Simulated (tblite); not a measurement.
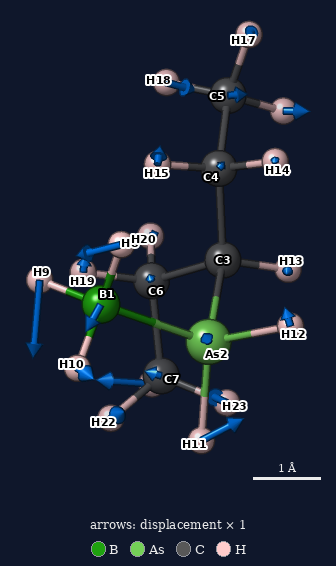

A relaxation of C$_{5}$H$_{16}$AsB. The starting structure is drawn; blue arrows show the displacements, at their true length. The two geometries are superimposed by the best rigid fit.

A ball-and-stick model, seen from a free direction.

All numbers below come from GFN2-xTB geometry optimisation, gas phase in tblite 0.8.0. 

Q: What happened in the run?

A: After 130 geometry steps the energy has fallen by 0.951 eV. An H atom moves most after the best rigid fit: 1.21 Å. By element the largest moves are H 1.21 Å, B 0.49 Å, C 0.32 Å, As 0.21 Å. Near-neighbour distances that change, for instance: As–H 1.565 → 1.491 Å, C–H 1.132 → 1.088 Å, C–C 1.500 → 1.530 Å, As–C 1.962 → 1.985 Å. Bond angles that change, for instance: H–As–H 112.0° → 92.5°, B–As–H 104.7° → 118.0°, C–As–H 112.0° → 101.0°. Among other motions, groups turn about C–C by about 40°, As–B by about 25°. The run took 1.9 s on 1 thread of Arm Neoverse N1, on a shared host.
